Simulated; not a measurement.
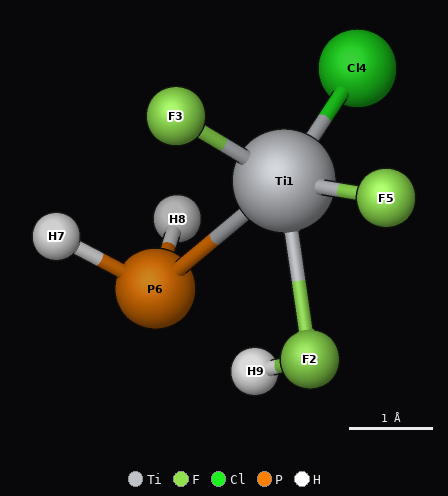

The input geometry (ball-and-stick view, seen at a tilt; atoms are numbered from 1 in the order of the input). Sticks mark near contacts.

## Molecular dynamics of TiPH3ClF3 (part 1 of 3)

System: TiPH3ClF3.
Method: RKS PBE/def2-SVP.

It belongs to a series of runs on one base structure; here: dynamics from the highest image of the converged band. Figures and captions count atoms from 1; the log counts them from 0 in places.

**Input file**
```yaml
crystal:
  periodic: [false, false, false]
  atoms:
    - { symbol: Ti, position_ang: [0.224492, 0.268631, -0.086554] }
    - { symbol: F, position_ang: [-0.323657, 0.128369, 2.016163] }
    - { symbol: F, position_ang: [1.763392, -0.263739, -0.679932] }
    - { symbol: Cl, position_ang: [-0.779781, 1.500217, -1.584702] }
    - { symbol: F, position_ang: [-0.728301, -1.204815, 0.009706] }
    - { symbol: P, position_ang: [1.195276, 2.322423, 1.332676] }
    - { symbol: H, position_ang: [2.532278, 2.118005, 0.865654] }
    - { symbol: H, position_ang: [0.802478, 3.356931, 0.429555] }
    - { symbol: H, position_ang: [0.143725, 1.003379, 2.217235] }
basis:
  gaussian: { orbitals: def2-SVP }
hamiltonian:
  xc: pbe
md:
  timestep: 0.5
  n_steps: 200
  ensemble: nve
  temperature: 300.0
  initial_velocities: maxwell_boltzmann
  seed: 5694
```

Launched with:
```bash
dft run input.yaml --threads 4 --pin off --max-ram 5120MiB --backend cpu --events-out ev --progress --plain --runs-dir out
```

**Log**
```
Engine: dft, x86_64-unknown-linux-gnu
Functional definition: PBE
  parameter kappa = 0.804
  parameter beta = 0.06672455060314922
  exchange = pbe_x(kappa = kappa, mu = beta*pi^2/3)
  correlation = pbe_c(beta = beta)
1400 factors; their error is unknown
mean field evaluation 1: about -53087.9653 eV, gradient 5.5e1 eV
mean field evaluation 2: about -52766.3901 eV, gradient 4.4e2 eV
mean field evaluation 4: about -53086.2645 eV, gradient 5.6e1 eV
mean field evaluation 8: about -53093.0457 eV, gradient 6.1e-1 eV
mean field evaluation 16: about -53092.9941 eV, gradient 1.1e-3 eV
mean field -53092.99413695 eV, -1951.1315468090 hartree, gradient 3.3e-5 eV, S^2 0.000000; 0 other end points of the search recorded, 0 dependent functions left out
the calculation of the forces begins
reference -53092.99423430 eV, -1951.1315503866 hartree; 42, 42 occupied and 82, 82 virtual orbitals, 1400 factors
md step     0: t =     0.00 fs  T =   300.0 K  F+E_penalty+E_count = -53092.99413695 eV  E_kin = 0.271446 eV  conserved = -53092.72269095 eV  (31 SCF iters)
these checks for a lower state are left out or cut short: starts, cluster_reference, orbital_swaps, neighbouring_geometries, increment
1400 factors; their error is unknown
mean field -53092.99112474 eV, -1951.1314361124 hartree, gradient 9.4e-6 eV, S^2 0.000000; 0 other end points of the search recorded, 0 dependent functions left out
the calculation of the forces begins
reference -53092.99122206 eV, -1951.1314396886 hartree; 42, 42 occupied and 82, 82 virtual orbitals, 1400 factors
md step     1: t =     0.50 fs  T =   296.8 K  F+E_penalty+E_count = -53092.99112474 eV  E_kin = 0.268505 eV  conserved = -53092.72261929 eV  (34 SCF iters)
[... from here on the SCF iterations and repeated set-up lines of each step are left out, up to the last step ...]
md step     2: t =     1.00 fs  T =   287.2 K  F+E_penalty+E_count = -53092.98238872 eV  E_kin = 0.259875 eV  conserved = -53092.72251381 eV  (34 SCF iters)
md step     3: t =     1.50 fs  T =   273.0 K  F+E_penalty+E_count = -53092.96943789 eV  E_kin = 0.247034 eV  conserved = -53092.72240372 eV  (34 SCF iters)
md step     4: t =     2.00 fs  T =   256.0 K  F+E_penalty+E_count = -53092.95391109 eV  E_kin = 0.231605 eV  conserved = -53092.72230631 eV  (34 SCF iters)
md step     5: t =     2.50 fs  T =   237.7 K  F+E_penalty+E_count = -53092.93729652 eV  E_kin = 0.215067 eV  conserved = -53092.72222912 eV  (34 SCF iters)
md step     6: t =     3.00 fs  T =   219.5 K  F+E_penalty+E_count = -53092.92079749 eV  E_kin = 0.198624 eV  conserved = -53092.72217374 eV  (34 SCF iters)
md step     7: t =     3.50 fs  T =   202.4 K  F+E_penalty+E_count = -53092.90529192 eV  E_kin = 0.183153 eV  conserved = -53092.72213904 eV  (34 SCF iters)
md step     8: t =     4.00 fs  T =   187.0 K  F+E_penalty+E_count = -53092.89134082 eV  E_kin = 0.169219 eV  conserved = -53092.72212201 eV  (34 SCF iters)
md step     9: t =     4.50 fs  T =   173.6 K  F+E_penalty+E_count = -53092.87922258 eV  E_kin = 0.157103 eV  conserved = -53092.72211987 eV  (34 SCF iters)
md step    10: t =     5.00 fs  T =   162.3 K  F+E_penalty+E_count = -53092.86897611 eV  E_kin = 0.146847 eV  conserved = -53092.72212933 eV  (34 SCF iters)
md step    11: t =     5.50 fs  T =   152.9 K  F+E_penalty+E_count = -53092.86045172 eV  E_kin = 0.138305 eV  conserved = -53092.72214696 eV  (34 SCF iters)
md step    12: t =     6.00 fs  T =   145.0 K  F+E_penalty+E_count = -53092.85336627 eV  E_kin = 0.131197 eV  conserved = -53092.72216928 eV  (34 SCF iters)
md step    13: t =     6.50 fs  T =   138.3 K  F+E_penalty+E_count = -53092.84736111 eV  E_kin = 0.125168 eV  conserved = -53092.72219265 eV  (34 SCF iters)
md step    14: t =     7.00 fs  T =   132.5 K  F+E_penalty+E_count = -53092.84206080 eV  E_kin = 0.119847 eV  conserved = -53092.72221387 eV  (34 SCF iters)
md step    15: t =     7.50 fs  T =   127.0 K  F+E_penalty+E_count = -53092.83712781 eV  E_kin = 0.114897 eV  conserved = -53092.72223063 eV  (34 SCF iters)
md step    16: t =     8.00 fs  T =   121.6 K  F+E_penalty+E_count = -53092.83230732 eV  E_kin = 0.110067 eV  conserved = -53092.72224066 eV  (34 SCF iters)
md step    17: t =     8.50 fs  T =   116.3 K  F+E_penalty+E_count = -53092.82746237 eV  E_kin = 0.105220 eV  conserved = -53092.72224276 eV  (34 SCF iters)
md step    18: t =     9.00 fs  T =   110.9 K  F+E_penalty+E_count = -53092.82259492 eV  E_kin = 0.100359 eV  conserved = -53092.72223602 eV  (33 SCF iters)
md step    19: t =     9.50 fs  T =   105.7 K  F+E_penalty+E_count = -53092.81785877 eV  E_kin = 0.095639 eV  conserved = -53092.72221991 eV  (35 SCF iters)
md step    20: t =    10.00 fs  T =   101.0 K  F+E_penalty+E_count = -53092.81356640 eV  E_kin = 0.091373 eV  conserved = -53092.72219385 eV  (35 SCF iters)
md step    21: t =    10.50 fs  T =    97.3 K  F+E_penalty+E_count = -53092.81019156 eV  E_kin = 0.088034 eV  conserved = -53092.72215801 eV  (35 SCF iters)
md step    22: t =    11.00 fs  T =    95.3 K  F+E_penalty+E_count = -53092.80835591 eV  E_kin = 0.086241 eV  conserved = -53092.72211504 eV  (35 SCF iters)
md step    23: t =    11.50 fs  T =    95.8 K  F+E_penalty+E_count = -53092.80877692 eV  E_kin = 0.086705 eV  conserved = -53092.72207175 eV  (35 SCF iters)
md step    24: t =    12.00 fs  T =    99.6 K  F+E_penalty+E_count = -53092.81215311 eV  E_kin = 0.090113 eV  conserved = -53092.72203980 eV  (35 SCF iters)
md step    25: t =    12.50 fs  T =   107.1 K  F+E_penalty+E_count = -53092.81898404 eV  E_kin = 0.096951 eV  conserved = -53092.72203275 eV  (34 SCF iters)
md step    26: t =    13.00 fs  T =   118.6 K  F+E_penalty+E_count = -53092.82936799 eV  E_kin = 0.107308 eV  conserved = -53092.72206034 eV  (34 SCF iters)
md step    27: t =    13.50 fs  T =   133.4 K  F+E_penalty+E_count = -53092.84285998 eV  E_kin = 0.120737 eV  conserved = -53092.72212341 eV  (34 SCF iters)
md step    28: t =    14.00 fs  T =   150.6 K  F+E_penalty+E_count = -53092.85846974 eV  E_kin = 0.136259 eV  conserved = -53092.72221093 eV  (34 SCF iters)
md step    29: t =    14.50 fs  T =   168.6 K  F+E_penalty+E_count = -53092.87482869 eV  E_kin = 0.152524 eV  conserved = -53092.72230463 eV  (35 SCF iters)
md step    30: t =    15.00 fs  T =   185.8 K  F+E_penalty+E_count = -53092.89046856 eV  E_kin = 0.168083 eV  conserved = -53092.72238573 eV  (34 SCF iters)
md step    31: t =    15.50 fs  T =   200.8 K  F+E_penalty+E_count = -53092.90410814 eV  E_kin = 0.181667 eV  conserved = -53092.72244130 eV  (35 SCF iters)
md step    32: t =    16.00 fs  T =   212.6 K  F+E_penalty+E_count = -53092.91485213 eV  E_kin = 0.192385 eV  conserved = -53092.72246714 eV  (35 SCF iters)
md step    33: t =    16.50 fs  T =   220.8 K  F+E_penalty+E_count = -53092.92225863 eV  E_kin = 0.199792 eV  conserved = -53092.72246695 eV  (35 SCF iters)
md step    34: t =    17.00 fs  T =   225.3 K  F+E_penalty+E_count = -53092.92628909 eV  E_kin = 0.203840 eV  conserved = -53092.72244873 eV  (35 SCF iters)
md step    35: t =    17.50 fs  T =   226.3 K  F+E_penalty+E_count = -53092.92718953 eV  E_kin = 0.204768 eV  conserved = -53092.72242155 eV  (35 SCF iters)
md step    36: t =    18.00 fs  T =   224.3 K  F+E_penalty+E_count = -53092.92535476 eV  E_kin = 0.202962 eV  conserved = -53092.72239275 eV  (35 SCF iters)
md step    37: t =    18.50 fs  T =   219.8 K  F+E_penalty+E_count = -53092.92121503 eV  E_kin = 0.198848 eV  conserved = -53092.72236682 eV  (33 SCF iters)
md step    38: t =    19.00 fs  T =   213.1 K  F+E_penalty+E_count = -53092.91516534 eV  E_kin = 0.192820 eV  conserved = -53092.72234560 eV  (35 SCF iters)
md step    39: t =    19.50 fs  T =   204.7 K  F+E_penalty+E_count = -53092.90753998 eV  E_kin = 0.185213 eV  conserved = -53092.72232722 eV  (35 SCF iters)
md step    40: t =    20.00 fs  T =   194.9 K  F+E_penalty+E_count = -53092.89863206 eV  E_kin = 0.176323 eV  conserved = -53092.72230924 eV  (34 SCF iters)
md step    41: t =    20.50 fs  T =   184.0 K  F+E_penalty+E_count = -53092.88873799 eV  E_kin = 0.166451 eV  conserved = -53092.72228748 eV  (34 SCF iters)
md step    42: t =    21.00 fs  T =   172.4 K  F+E_penalty+E_count = -53092.87821820 eV  E_kin = 0.155960 eV  conserved = -53092.72225827 eV  (34 SCF iters)
md step    43: t =    21.50 fs  T =   160.6 K  F+E_penalty+E_count = -53092.86755155 eV  E_kin = 0.145332 eV  conserved = -53092.72221962 eV  (34 SCF iters)
md step    44: t =    22.00 fs  T =   149.4 K  F+E_penalty+E_count = -53092.85736481 eV  E_kin = 0.135193 eV  conserved = -53092.72217206 eV  (34 SCF iters)
md step    45: t =    22.50 fs  T =   139.6 K  F+E_penalty+E_count = -53092.84842122 eV  E_kin = 0.126301 eV  conserved = -53092.72212005 eV  (34 SCF iters)
md step    46: t =    23.00 fs  T =   132.1 K  F+E_penalty+E_count = -53092.84155321 eV  E_kin = 0.119483 eV  conserved = -53092.72207016 eV  (34 SCF iters)
md step    47: t =    23.50 fs  T =   127.7 K  F+E_penalty+E_count = -53092.83754578 eV  E_kin = 0.115512 eV  conserved = -53092.72203354 eV  (33 SCF iters)
md step    48: t =    24.00 fs  T =   127.0 K  F+E_penalty+E_count = -53092.83697160 eV  E_kin = 0.114949 eV  conserved = -53092.72202217 eV  (34 SCF iters)
md step    49: t =    24.50 fs  T =   130.4 K  F+E_penalty+E_count = -53092.84001026 eV  E_kin = 0.117963 eV  conserved = -53092.72204731 eV  (33 SCF iters)
md step    50: t =    25.00 fs  T =   137.2 K  F+E_penalty+E_count = -53092.84628147 eV  E_kin = 0.124164 eV  conserved = -53092.72211734 eV  (34 SCF iters)
md step    51: t =    25.50 fs  T =   146.4 K  F+E_penalty+E_count = -53092.85473037 eV  E_kin = 0.132495 eV  conserved = -53092.72223507 eV  (34 SCF iters)
md step    52: t =    26.00 fs  T =   156.1 K  F+E_penalty+E_count = -53092.86360618 eV  E_kin = 0.141212 eV  conserved = -53092.72239455 eV  (35 SCF iters)
md step    53: t =    26.50 fs  T =   163.6 K  F+E_penalty+E_count = -53092.87058395 eV  E_kin = 0.148007 eV  conserved = -53092.72257658 eV  (35 SCF iters)
md step    54: t =    27.00 fs  T =   166.2 K  F+E_penalty+E_count = -53092.87309385 eV  E_kin = 0.150350 eV  conserved = -53092.72274350 eV  (35 SCF iters)
md step    55: t =    27.50 fs  T =   161.5 K  F+E_penalty+E_count = -53092.86892462 eV  E_kin = 0.146087 eV  conserved = -53092.72283756 eV  (34 SCF iters)
md step    56: t =    28.00 fs  T =   148.4 K  F+E_penalty+E_count = -53092.85709994 eV  E_kin = 0.134307 eV  conserved = -53092.72279311 eV  (35 SCF iters)
md step    57: t =    28.50 fs  T =   128.5 K  F+E_penalty+E_count = -53092.83881806 eV  E_kin = 0.116246 eV  conserved = -53092.72257216 eV  (25 SCF iters)
md step    58: t =    29.00 fs  T =   105.8 K  F+E_penalty+E_count = -53092.81791673 eV  E_kin = 0.095703 eV  conserved = -53092.72221343 eV  (34 SCF iters)
md step    59: t =    29.50 fs  T =    86.5 K  F+E_penalty+E_count = -53092.80016579 eV  E_kin = 0.078311 eV  conserved = -53092.72185507 eV  (34 SCF iters)
md step    60: t =    30.00 fs  T =    76.8 K  F+E_penalty+E_count = -53092.79114950 eV  E_kin = 0.069476 eV  conserved = -53092.72167391 eV  (35 SCF iters)
md step    61: t =    30.50 fs  T =    79.5 K  F+E_penalty+E_count = -53092.79365898 eV  E_kin = 0.071896 eV  conserved = -53092.72176325 eV  (36 SCF iters)
md step    62: t =    31.00 fs  T =    93.1 K  F+E_penalty+E_count = -53092.80633289 eV  E_kin = 0.084273 eV  conserved = -53092.72206029 eV  (35 SCF iters)
md step    63: t =    31.50 fs  T =   112.9 K  F+E_penalty+E_count = -53092.82456532 eV  E_kin = 0.102166 eV  conserved = -53092.72239949 eV  (34 SCF iters)
md step    64: t =    32.00 fs  T =   132.9 K  F+E_penalty+E_count = -53092.84292362 eV  E_kin = 0.120288 eV  conserved = -53092.72263604 eV  (34 SCF iters)
md step    65: t =    32.50 fs  T =   148.8 K  F+E_penalty+E_count = -53092.85734274 eV  E_kin = 0.134624 eV  conserved = -53092.72271901 eV  (34 SCF iters)
md step    66: t =    33.00 fs  T =   158.4 K  F+E_penalty+E_count = -53092.86600696 eV  E_kin = 0.143330 eV  conserved = -53092.72267709 eV  (34 SCF iters)
md step    67: t =    33.50 fs  T =   161.9 K  F+E_penalty+E_count = -53092.86903078 eV  E_kin = 0.146460 eV  conserved = -53092.72257052 eV  (34 SCF iters)
md step    68: t =    34.00 fs  T =   160.4 K  F+E_penalty+E_count = -53092.86762601 eV  E_kin = 0.145176 eV  conserved = -53092.72245016 eV  (34 SCF iters)
md step    69: t =    34.50 fs  T =   155.8 K  F+E_penalty+E_count = -53092.86334332 eV  E_kin = 0.140999 eV  conserved = -53092.72234466 eV  (34 SCF iters)
md step    70: t =    35.00 fs  T =   149.6 K  F+E_penalty+E_count = -53092.85761775 eV  E_kin = 0.135355 eV  conserved = -53092.72226313 eV  (34 SCF iters)
md step    71: t =    35.50 fs  T =   143.0 K  F+E_penalty+E_count = -53092.85160146 eV  E_kin = 0.129398 eV  conserved = -53092.72220310 eV  (34 SCF iters)
md step    72: t =    36.00 fs  T =   137.1 K  F+E_penalty+E_count = -53092.84617324 eV  E_kin = 0.124015 eV  conserved = -53092.72215797 eV  (25 SCF iters)
md step    73: t =    36.50 fs  T =   132.5 K  F+E_penalty+E_count = -53092.84201502 eV  E_kin = 0.119892 eV  conserved = -53092.72212254 eV  (34 SCF iters)
md step    74: t =    37.00 fs  T =   130.0 K  F+E_penalty+E_count = -53092.83967710 eV  E_kin = 0.117582 eV  conserved = -53092.72209469 eV  (34 SCF iters)
md step    75: t =    37.50 fs  T =   129.9 K  F+E_penalty+E_count = -53092.83959664 eV  E_kin = 0.117520 eV  conserved = -53092.72207662 eV  (34 SCF iters)
md step    76: t =    38.00 fs  T =   132.6 K  F+E_penalty+E_count = -53092.84205949 eV  E_kin = 0.119987 eV  conserved = -53092.72207245 eV  (34 SCF iters)
md step    77: t =    38.50 fs  T =   138.2 K  F+E_penalty+E_count = -53092.84712983 eV  E_kin = 0.125042 eV  conserved = -53092.72208745 eV  (34 SCF iters)
md step    78: t =    39.00 fs  T =   146.4 K  F+E_penalty+E_count = -53092.85457615 eV  E_kin = 0.132454 eV  conserved = -53092.72212241 eV  (34 SCF iters)
md step    79: t =    39.50 fs  T =   156.6 K  F+E_penalty+E_count = -53092.86384292 eV  E_kin = 0.141667 eV  conserved = -53092.72217590 eV  (34 SCF iters)
md step    80: t =    40.00 fs  T =   167.8 K  F+E_penalty+E_count = -53092.87408094 eV  E_kin = 0.151839 eV  conserved = -53092.72224149 eV  (34 SCF iters)
md step    81: t =    40.50 fs  T =   179.0 K  F+E_penalty+E_count = -53092.88424928 eV  E_kin = 0.161940 eV  conserved = -53092.72230933 eV  (34 SCF iters)
md step    82: t =    41.00 fs  T =   188.9 K  F+E_penalty+E_count = -53092.89326579 eV  E_kin = 0.170897 eV  conserved = -53092.72236842 eV  (34 SCF iters)
md step    83: t =    41.50 fs  T =   196.5 K  F+E_penalty+E_count = -53092.90017283 eV  E_kin = 0.177762 eV  conserved = -53092.72241125 eV  (34 SCF iters)
md step    84: t =    42.00 fs  T =   201.0 K  F+E_penalty+E_count = -53092.90427214 eV  E_kin = 0.181840 eV  conserved = -53092.72243193 eV  (34 SCF iters)
md step    85: t =    42.50 fs  T =   202.0 K  F+E_penalty+E_count = -53092.90521218 eV  E_kin = 0.182783 eV  conserved = -53092.72242933 eV  (34 SCF iters)
md step    86: t =    43.00 fs  T =   199.6 K  F+E_penalty+E_count = -53092.90300763 eV  E_kin = 0.180601 eV  conserved = -53092.72240619 eV  (34 SCF iters)
md step    87: t =    43.50 fs  T =   194.1 K  F+E_penalty+E_count = -53092.89799927 eV  E_kin = 0.175631 eV  conserved = -53092.72236806 eV  (33 SCF iters)
md step    88: t =    44.00 fs  T =   186.2 K  F+E_penalty+E_count = -53092.89076982 eV  E_kin = 0.168448 eV  conserved = -53092.72232157 eV  (34 SCF iters)
md step    89: t =    44.50 fs  T =   176.6 K  F+E_penalty+E_count = -53092.88203809 eV  E_kin = 0.159764 eV  conserved = -53092.72227383 eV  (34 SCF iters)
md step    90: t =    45.00 fs  T =   166.1 K  F+E_penalty+E_count = -53092.87254924 eV  E_kin = 0.150319 eV  conserved = -53092.72223064 eV  (34 SCF iters)
md step    91: t =    45.50 fs  T =   155.6 K  F+E_penalty+E_count = -53092.86298063 eV  E_kin = 0.140784 eV  conserved = -53092.72219663 eV  (34 SCF iters)
md step    92: t =    46.00 fs  T =   145.6 K  F+E_penalty+E_count = -53092.85387038 eV  E_kin = 0.131697 eV  conserved = -53092.72217374 eV  (34 SCF iters)
md step    93: t =    46.50 fs  T =   136.4 K  F+E_penalty+E_count = -53092.84557995 eV  E_kin = 0.123417 eV  conserved = -53092.72216264 eV  (33 SCF iters)
md step    94: t =    47.00 fs  T =   128.3 K  F+E_penalty+E_count = -53092.83828622 eV  E_kin = 0.116125 eV  conserved = -53092.72216118 eV  (34 SCF iters)
md step    95: t =    47.50 fs  T =   121.4 K  F+E_penalty+E_count = -53092.83200925 eV  E_kin = 0.109842 eV  conserved = -53092.72216705 eV  (34 SCF iters)
md step    96: t =    48.00 fs  T =   115.5 K  F+E_penalty+E_count = -53092.82666081 eV  E_kin = 0.104486 eV  conserved = -53092.72217517 eV  (34 SCF iters)
md step    97: t =    48.50 fs  T =   110.4 K  F+E_penalty+E_count = -53092.82211689 eV  E_kin = 0.099936 eV  conserved = -53092.72218114 eV  (34 SCF iters)
md step    98: t =    49.00 fs  T =   106.2 K  F+E_penalty+E_count = -53092.81829204 eV  E_kin = 0.096111 eV  conserved = -53092.72218063 eV  (36 SCF iters)
md step    99: t =    49.50 fs  T =   102.8 K  F+E_penalty+E_count = -53092.81520636 eV  E_kin = 0.093036 eV  conserved = -53092.72217057 eV  (36 SCF iters)
md step   100: t =    50.00 fs  T =   100.4 K  F+E_penalty+E_count = -53092.81302734 eV  E_kin = 0.090876 eV  conserved = -53092.72215104 eV  (36 SCF iters)
md step   101: t =    50.50 fs  T =    99.4 K  F+E_penalty+E_count = -53092.81206898 eV  E_kin = 0.089944 eV  conserved = -53092.72212512 eV  (36 SCF iters)
md step   102: t =    51.00 fs  T =   100.2 K  F+E_penalty+E_count = -53092.81274233 eV  E_kin = 0.090643 eV  conserved = -53092.72209892 eV  (34 SCF iters)
md step   103: t =    51.50 fs  T =   103.2 K  F+E_penalty+E_count = -53092.81545942 eV  E_kin = 0.093379 eV  conserved = -53092.72208043 eV  (34 SCF iters)
md step   104: t =    52.00 fs  T =   108.8 K  F+E_penalty+E_count = -53092.82050914 eV  E_kin = 0.098431 eV  conserved = -53092.72207788 eV  (33 SCF iters)
md step   105: t =    52.50 fs  T =   117.0 K  F+E_penalty+E_count = -53092.82793410 eV  E_kin = 0.105838 eV  conserved = -53092.72209622 eV  (34 SCF iters)
md step   106: t =    53.00 fs  T =   127.4 K  F+E_penalty+E_count = -53092.83744838 eV  E_kin = 0.115312 eV  conserved = -53092.72213672 eV  (34 SCF iters)
md step   107: t =    53.50 fs  T =   139.5 K  F+E_penalty+E_count = -53092.84842032 eV  E_kin = 0.126225 eV  conserved = -53092.72219565 eV  (31 SCF iters)
```

Run time: the PBE/def2-SVP dynamics run behind this (9 atoms in its input) took 3.7 min of wall time on 4 threads of Intel Xeon Platinum 8488C (Sapphire Rapids), with a peak memory of 0.21 GiB. The host was shared, and the program was a development build.
